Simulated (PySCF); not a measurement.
# Geometry relaxation, with input and output: SiH$_{5}$OF

SiH$_{5}$OF, computed with RKS PBE0-D4/def2-TZVP, density fitting (PySCF 2.14.0).

The geometry is a transition state displaced along its imaginary mode. The reaction was set up to form Si1–H7 and F2–H6 and to break Si1–F2 and H6–H7 (atoms counted from 1 in the order of the input); sticks are drawn by distance alone.

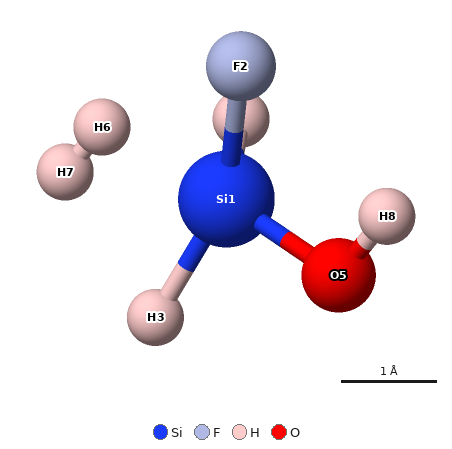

*The starting structure (ball-and-stick view, seen at a tilt; atoms are numbered from 1 in the order of the input).*

Bond lengths as drawn: F–Si 1.76 Å, H–H 0.67 Å, H–O 0.96 Å, H–Si 1.47 to 1.54 Å and O–Si 1.64 Å.

**The input**
```python
import json, numpy as np
from pyscf import gto, scf, dft, mp, cc
EV, BOHR = 27.211386245988, 0.529177210903
mol = gto.M(atom="""
Si -0.305669 0.285836 -0.056898
F 0.128229 -1.120032 0.903990
H -0.345709 1.072007 -1.379946
H -1.716514 0.145166 0.323182
O 0.834639 1.206447 0.680810
H 0.190223 -1.322426 -0.681547
H 0.097650 -1.047145 -1.283915
H 1.117153 0.780149 1.494424
""", basis="def2-tzvp", charge=0, spin=0, max_memory=7225, verbose=0)
def mean_field(mol, dm=None):
    mf = dft.RKS(mol, xc="pbe0").density_fit()
    mf.conv_tol = 1e-9; mf.grids.level = 4
    mf.kernel(dm0=dm)
    if not mf.converged: mf = mf.newton().run(mf.mo_coeff, mf.mo_occ)
    assert mf.converged
    return mf
def d4(mol):
    from pyscf.dispersion.dftd4 import DFTD4Dispersion
    real = gto.M(atom=[(mol.atom_pure_symbol(i), mol.atom_coord(i)) for i in range(8)], unit='B', charge=mol.charge, spin=None, basis='def2-svp', verbose=0)
    r = DFTD4Dispersion(real, xc="pbe0", atm=True).get_dispersion(grad=True); return r["energy"], r["gradient"]
def energy_and_gradient(mol, dm=None):
    mf = mean_field(mol, dm); e, g = d4(mol)
    return mf, (mf.e_tot + e) * EV, (mf.nuc_grad_method().kernel()[:8] + g) * EV / BOHR
out = {}
# rational-function steps on a BFGS-updated Hessian; the first Hessian (eV/A^2) comes from GFN2-xTB
H = np.load("h0.npy"); x = mol.atom_coords(unit="A").ravel(); dm = old = None; trust = 0.2; steps = []
for it in range(90):
    mol.set_geom_(x.reshape(-1, 3), unit="A"); mf, e, g = energy_and_gradient(mol, dm); g = g.ravel(); dm = mf.make_rdm1()
    print(f"relax step {it + 1}: E = {e:.6f} eV, largest force component {abs(g).max():.4f} eV/A", flush=True); steps.append([e, x.reshape(-1, 3).tolist(), (-g).reshape(-1, 3).tolist()])
    if abs(g).max() < 0.008: out['converged'] = True; break
    if old is not None:
        s, z = x - old[0], g - old[1]
        if s @ z > 1e-8: H = H + np.outer(z, z) / (s @ z) - np.outer(H @ s, H @ s) / (s @ H @ s)
        trust = max(0.03, trust / 2) if e > old[2] + 1e-4 else min(0.35, trust * 1.3)
    w, V = np.linalg.eigh(H); w = np.maximum(abs(w), 0.08); f = V.T @ g; M = np.diag(np.append(w, 0.0)); M[-1, :-1] = M[:-1, -1] = f
    dx = V @ (-f / (w - np.linalg.eigvalsh(M)[0])); big = np.linalg.norm(dx.reshape(-1, 3), axis=1).max(); dx *= min(1, trust / big)
    old = (x, g, e); x = x + dx
out.update(energy=e, forces=steps[-1][2], positions=steps[-1][1], steps=steps)
out['s2'] = mf.spin_square()[0]; out['nelec'] = mol.nelec
print(f"Total energy {out['energy']:.6f} eV, <S^2> {out['s2']:.4f}")
json.dump(out, open("out.json", "w"), default=float)
```

Run on 4 threads of Intel Xeon, 31 GiB of memory available, shared host.

Launch command:
```bash
OMP_NUM_THREADS=4 python run.py
```

**Output**
```
relax step 1: E = -12717.431533 eV, largest force component 4.8141 eV/A
relax step 2: E = -12718.165374 eV, largest force component 2.8408 eV/A
relax step 3: E = -12718.799966 eV, largest force component 1.6178 eV/A
relax step 4: E = -12719.220624 eV, largest force component 1.1432 eV/A
relax step 5: E = -12719.198913 eV, largest force component 3.0223 eV/A
relax step 6: E = -12719.383502 eV, largest force component 0.7279 eV/A
relax step 7: E = -12719.347798 eV, largest force component 1.2715 eV/A
relax step 8: E = -12719.433622 eV, largest force component 0.5373 eV/A
relax step 9: E = -12719.433884 eV, largest force component 0.6266 eV/A
relax step 10: E = -12719.464994 eV, largest force component 0.8351 eV/A
relax step 11: E = -12719.434282 eV, largest force component 1.4925 eV/A
relax step 12: E = -12719.481592 eV, largest force component 0.1004 eV/A
relax step 13: E = -12719.486839 eV, largest force component 0.4919 eV/A
relax step 14: E = -12719.493942 eV, largest force component 0.4114 eV/A
relax step 15: E = -12719.499832 eV, largest force component 0.2202 eV/A
relax step 16: E = -12719.502458 eV, largest force component 0.1876 eV/A
relax step 17: E = -12719.503136 eV, largest force component 0.0835 eV/A
relax step 18: E = -12719.503413 eV, largest force component 0.0354 eV/A
relax step 19: E = -12719.503583 eV, largest force component 0.0259 eV/A
relax step 20: E = -12719.503757 eV, largest force component 0.0292 eV/A
relax step 21: E = -12719.504153 eV, largest force component 0.0338 eV/A
relax step 22: E = -12719.505131 eV, largest force component 0.1052 eV/A
relax step 23: E = -12719.505912 eV, largest force component 0.1494 eV/A
relax step 24: E = -12719.507144 eV, largest force component 0.0524 eV/A
relax step 25: E = -12719.507379 eV, largest force component 0.1262 eV/A
relax step 26: E = -12719.507754 eV, largest force component 0.0218 eV/A
relax step 27: E = -12719.507962 eV, largest force component 0.0316 eV/A
relax step 28: E = -12719.508166 eV, largest force component 0.0291 eV/A
relax step 29: E = -12719.508305 eV, largest force component 0.0206 eV/A
relax step 30: E = -12719.508378 eV, largest force component 0.0504 eV/A
relax step 31: E = -12719.508430 eV, largest force component 0.0526 eV/A
relax step 32: E = -12719.508547 eV, largest force component 0.0224 eV/A
relax step 33: E = -12719.508719 eV, largest force component 0.0190 eV/A
relax step 34: E = -12719.509015 eV, largest force component 0.0662 eV/A
relax step 35: E = -12719.509030 eV, largest force component 0.1169 eV/A
relax step 36: E = -12719.509395 eV, largest force component 0.0516 eV/A
relax step 37: E = -12719.509452 eV, largest force component 0.0298 eV/A
relax step 38: E = -12719.509548 eV, largest force component 0.0092 eV/A
relax step 39: E = -12719.509583 eV, largest force component 0.0136 eV/A
relax step 40: E = -12719.509620 eV, largest force component 0.0137 eV/A
relax step 41: E = -12719.509699 eV, largest force component 0.0131 eV/A
relax step 42: E = -12719.509859 eV, largest force component 0.0239 eV/A
relax step 43: E = -12719.510078 eV, largest force component 0.0378 eV/A
relax step 44: E = -12719.510222 eV, largest force component 0.0285 eV/A
relax step 45: E = -12719.510291 eV, largest force component 0.0128 eV/A
relax step 46: E = -12719.510321 eV, largest force component 0.0135 eV/A
relax step 47: E = -12719.510335 eV, largest force component 0.0086 eV/A
relax step 48: E = -12719.510347 eV, largest force component 0.0101 eV/A
relax step 49: E = -12719.510361 eV, largest force component 0.0081 eV/A
relax step 50: E = -12719.510372 eV, largest force component 0.0069 eV/A
```

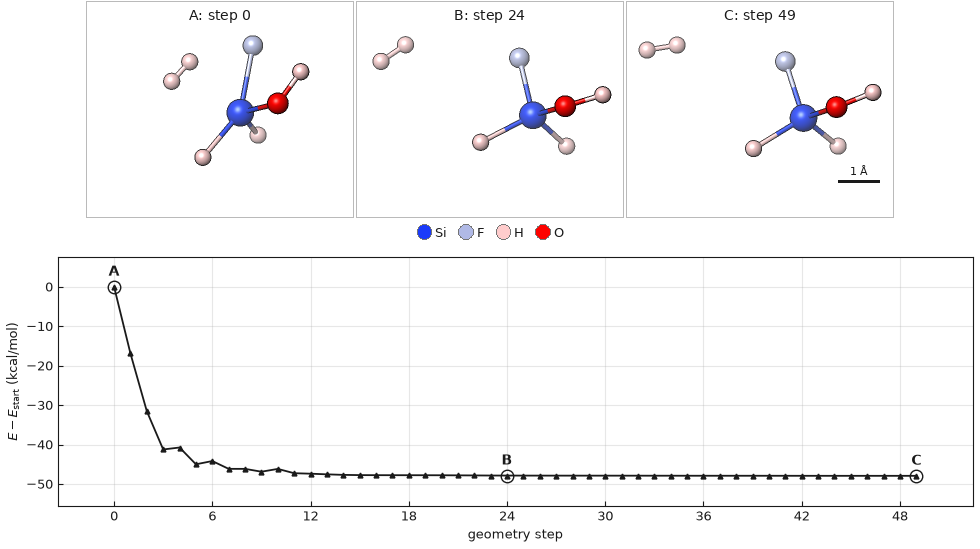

*Frames of the relaxation (ball-and-stick view, seen at a tilt) above the curves, on which the letters mark them (the first geometry is step 0 here and step 1 in the log).*

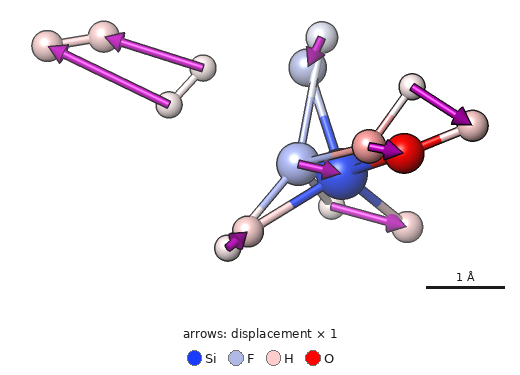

*Start (faint) and end (solid) with the displacements as pink arrows, at true length (ball-and-stick view, seen at a tilt). The two geometries are laid on each other by the best rigid fit.*

Over 49 geometry steps the energy falls by 47.9 kcal/mol. The largest force component goes from 4.8 to 0.0069 eV/Å. The largest move after the best rigid fit is that of H7, 1.78 Å. Largest moves by element: H 1.78 Å, Si 0.58 Å, O 0.48 Å, F 0.43 Å. Distances before and after: Si1–F2 1.757 → 1.598 Å, H6–H7 0.669 → 0.747 Å, Si1–H3 1.540 → 1.474 Å, Si1–H4 1.468 → 1.482 Å. Among the angles that change: F2–Si1–H3 152.2° → 108.2°, F2–Si1–O5 91.8° → 110.9°, H4–Si1–O5 127.3° → 111.7°. (Atoms are counted from 1 in the order of the input.)

```
Total energy -12719.510372 eV, <S^2> 0.0000
```

**Trajectory as extended XYZ (Å, eV, eV/Å), 13 of the 50 frames kept, from step=1 to step=50**
```
8
Properties=species:S:1:pos:R:3:forces:R:3 step=1 energy=-12717.43153
Si   -0.3057    0.2858   -0.0569    0.3444   0.3052   1.2508
F     0.1282   -1.1200    0.9040   -0.2958   0.8926  -0.0029
H    -0.3457    1.0720   -1.3799    0.1784  -0.8399   0.4622
H    -1.7165    0.1452    0.3232   -0.2789   0.1948   0.0292
O     0.8346    1.2064    0.6808   -0.2593   0.1700  -0.0334
H     0.1902   -1.3224   -0.6815    0.7412  -2.5110   3.0291
H     0.0977   -1.0471   -1.2839   -0.5479   1.6529  -4.8141
H     1.1172    0.7801    1.4944    0.1179   0.1341   0.0799
8
Properties=species:S:1:pos:R:3:forces:R:3 step=5 energy=-12719.19891
Si   -0.3788    0.4443    0.3470    0.3473  -0.8061   2.6985
F     0.1170   -1.0821    0.5462   -0.1336   0.5703   0.3573
H    -0.3105    0.6841   -0.9794    0.1585   0.7352  -3.0223
H    -1.7606    0.5230    0.8272   -0.2317  -0.0291   0.2708
O     0.6156    1.5021    1.1162    0.0777  -0.5618   0.2007
H     0.3702   -1.8490   -1.5726   -0.0458   0.1300  -0.3278
H     0.2233   -1.4005   -2.1595    0.0815  -0.2449   0.0826
H     1.1242    1.1758    1.8703   -0.2537   0.2061  -0.2615
8
Properties=species:S:1:pos:R:3:forces:R:3 step=9 energy=-12719.43388
Si   -0.3731    0.4720    0.3748    0.5411  -0.2161  -0.2621
F     0.0092   -1.0600    0.6243    0.1668  -0.0131   0.1305
H    -0.2731    0.7419   -1.0637    0.0787   0.1502  -0.1193
H    -1.7448    0.5460    0.8212   -0.6266   0.2521   0.3960
O     0.6811    1.4678    1.1241   -0.0990  -0.1260  -0.0524
H     0.4097   -1.9431   -1.6504    0.0254  -0.1030   0.0802
H     0.3012   -1.5167   -2.2473   -0.0028   0.0404  -0.1834
H     0.9739    1.2798    2.0169   -0.0841   0.0145   0.0099
8
Properties=species:S:1:pos:R:3:forces:R:3 step=13 energy=-12719.48684
Si   -0.3647    0.4872    0.3933   -0.0253   0.0590   0.0722
F    -0.0204   -1.0558    0.6174    0.0292  -0.0276   0.0217
H    -0.2837    0.7946   -1.0452    0.0121   0.0275  -0.0028
H    -1.7213    0.6747    0.9545   -0.0301   0.0012   0.0050
O     0.7354    1.4342    1.1377    0.1266  -0.1464   0.4476
H     0.4057   -2.0425   -1.7673   -0.0001  -0.0064  -0.0014
H     0.3061   -1.6130   -2.3686    0.0098  -0.0197  -0.0502
H     0.9051    1.2934    2.0805   -0.1223   0.1120  -0.4919
8
Properties=species:S:1:pos:R:3:forces:R:3 step=17 energy=-12719.50314
Si   -0.3761    0.5305    0.4936   -0.0249   0.0635   0.0086
F    -0.0281   -1.0220    0.6010    0.0056  -0.0835   0.0009
H    -0.4073    0.9069   -0.9320   -0.0018   0.0017   0.0158
H    -1.6771    0.7040    1.1837    0.0141  -0.0064  -0.0152
O     0.7962    1.4290    1.1815    0.0227   0.0041   0.0195
H     0.4362   -2.2035   -2.0228   -0.0029   0.0050   0.0275
H     0.3161   -1.7753   -2.6212    0.0015   0.0012  -0.0314
H     0.9314    1.3717    2.1288   -0.0129   0.0149  -0.0258
8
Properties=species:S:1:pos:R:3:forces:R:3 step=21 energy=-12719.50415
Si   -0.3634    0.5350    0.5092   -0.0001   0.0254   0.0222
F    -0.0155   -1.0199    0.5997    0.0026  -0.0338  -0.0073
H    -0.4203    0.9209   -0.9119   -0.0014  -0.0052  -0.0078
H    -1.6519    0.7022    1.2237    0.0173   0.0045  -0.0075
O     0.8226    1.4306    1.1792   -0.0158  -0.0059   0.0164
H     0.4527   -2.2071   -2.0635   -0.0073   0.0206   0.0071
H     0.3377   -1.8005   -2.6787    0.0052  -0.0128  -0.0066
H     0.9418    1.4046    2.1298    0.0005   0.0075  -0.0170
8
Properties=species:S:1:pos:R:3:forces:R:3 step=25 energy=-12719.50738
Si   -0.3401    0.4891    0.4939    0.0093  -0.0162  -0.0083
F     0.0543   -1.0542    0.6225   -0.0043   0.0361   0.0046
H    -0.4465    0.8174   -0.9391    0.0039   0.0013   0.0073
H    -1.6112    0.6485    1.2376   -0.0087  -0.0072   0.0069
O     0.8324    1.4444    1.1010    0.0107  -0.0012   0.0475
H     0.4366   -2.0430   -1.9673   -0.0178   0.0565  -0.1262
H     0.3607   -1.7902   -2.6696    0.0182  -0.0572   0.1244
H     0.9539    1.4915    2.0510   -0.0103  -0.0115  -0.0569
8
Properties=species:S:1:pos:R:3:forces:R:3 step=30 energy=-12719.50838
Si   -0.3214    0.4905    0.4927    0.0093   0.0169   0.0001
F     0.0835   -1.0492    0.6179   -0.0030  -0.0092   0.0004
H    -0.4646    0.8097   -0.9392    0.0031   0.0025   0.0075
H    -1.5738    0.6491    1.2685   -0.0016  -0.0046   0.0007
O     0.8640    1.4501    1.0672   -0.0166   0.0068  -0.0504
H     0.4160   -1.9880   -1.9764    0.0000  -0.0008   0.0240
H     0.3637   -1.8326   -2.7039    0.0011  -0.0021  -0.0235
H     0.9882    1.5244    2.0132    0.0085  -0.0088   0.0410
8
Properties=species:S:1:pos:R:3:forces:R:3 step=34 energy=-12719.50901
Si   -0.3202    0.5116    0.4877   -0.0085  -0.0031   0.0013
F     0.0879   -1.0273    0.6195    0.0042   0.0074  -0.0072
H    -0.4734    0.8234   -0.9447   -0.0011  -0.0003   0.0037
H    -1.5676    0.6678    1.2721    0.0006   0.0029  -0.0026
O     0.8658    1.4792    1.0462   -0.0016   0.0046  -0.0046
H     0.3832   -1.9590   -1.9524   -0.0006   0.0014  -0.0646
H     0.3653   -1.9161   -2.6992    0.0022  -0.0061   0.0662
H     1.0077    1.5458    1.9911    0.0055  -0.0060   0.0075
8
Properties=species:S:1:pos:R:3:forces:R:3 step=38 energy=-12719.50955
Si   -0.3239    0.5428    0.4865   -0.0029  -0.0074   0.0027
F     0.0925   -0.9946    0.6126   -0.0016   0.0052  -0.0092
H    -0.4772    0.8616   -0.9441   -0.0011   0.0023  -0.0019
H    -1.5738    0.6892    1.2685    0.0010   0.0000   0.0003
O     0.8579    1.5121    1.0505    0.0039   0.0012   0.0069
H     0.3833   -1.9916   -1.9512    0.0013  -0.0012   0.0073
H     0.3799   -1.9967   -2.6976   -0.0004  -0.0005  -0.0028
H     1.0217    1.5471    1.9938    0.0002   0.0014  -0.0036
8
Properties=species:S:1:pos:R:3:forces:R:3 step=42 energy=-12719.50986
Si   -0.3282    0.5706    0.4849    0.0111  -0.0065   0.0078
F     0.0956   -0.9671    0.5817   -0.0066   0.0149  -0.0081
H    -0.4902    0.9155   -0.9390    0.0009   0.0009   0.0014
H    -1.5754    0.6979    1.2746    0.0016  -0.0021   0.0019
O     0.8530    1.5344    1.0606   -0.0057  -0.0075  -0.0238
H     0.3955   -2.0019   -1.9435    0.0009   0.0008   0.0239
H     0.3984   -2.0385   -2.6885   -0.0004  -0.0012  -0.0195
H     1.0333    1.5427    2.0010   -0.0018   0.0013   0.0173
8
Properties=species:S:1:pos:R:3:forces:R:3 step=46 energy=-12719.51032
Si   -0.3346    0.5775    0.4820   -0.0017  -0.0004  -0.0015
F     0.0818   -0.9645    0.5164   -0.0005   0.0002   0.0004
H    -0.5147    0.9730   -0.9264   -0.0006   0.0000   0.0013
H    -1.5690    0.6820    1.2950    0.0015  -0.0001  -0.0003
O     0.8591    1.5146    1.0747    0.0010  -0.0001   0.0037
H     0.4108   -2.0108   -1.9255    0.0000  -0.0008  -0.0135
H     0.4165   -2.0733   -2.6698    0.0005  -0.0001   0.0133
H     1.0380    1.5033    2.0158   -0.0004  -0.0004  -0.0032
8
Properties=species:S:1:pos:R:3:forces:R:3 step=50 energy=-12719.51037
Si   -0.3390    0.5737    0.4835    0.0005  -0.0001   0.0010
F     0.0739   -0.9695    0.5052   -0.0011   0.0010  -0.0002
H    -0.5230    0.9802   -0.9213   -0.0001  -0.0003   0.0008
H    -1.5704    0.6752    1.3012    0.0011  -0.0004  -0.0003
O     0.8589    1.5036    1.0792   -0.0013  -0.0010  -0.0024
H     0.4126   -2.0310   -1.9260   -0.0003   0.0002  -0.0069
H     0.4208   -2.1023   -2.6692    0.0006  -0.0006   0.0068
H     1.0411    1.4845    2.0194    0.0001  -0.0005   0.0011
```

**Key numbers**

- outcome: converged
- total energy: −12719.5104 eV
- largest force (length of the vector) at the end: 0.007 eV/Å
- wall time: 2.4 min (CPU time 8.3 min)
- peak memory: 1.3 GiB
